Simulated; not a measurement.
# States layer by layer in Al(210)

The density of states of Al(210), projected onto the atoms of each layer (PBE-D3(BJ), 16 × 14 k-points in the plane). Symbols along the top name the layers, the dashed line is the Fermi level. The brightest or darkest 1 % of values share one colour.

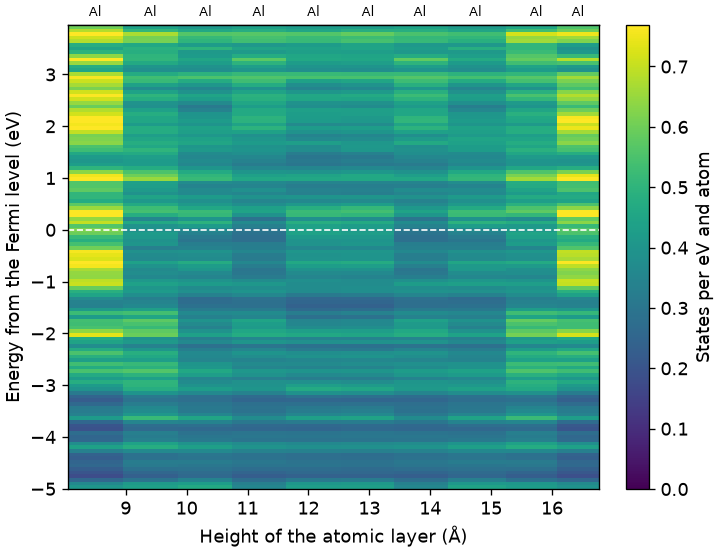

Within 1 eV of the Fermi level the lowest layer holds 0.65 states per eV and atom, the topmost 0.61 and the middle one 0.41. Near the lower face the layers keep the bulk's spacing, near the upper one they are relaxed.

Values given without a source come from calculations.

Cost of the run (SCF and DOS, PBE-D3(BJ), Al, 10 atoms, k-mesh 16×14×1, cutoff 420 eV): 2.3 min of wall time on 2 threads of Arm Neoverse V1, shared host.
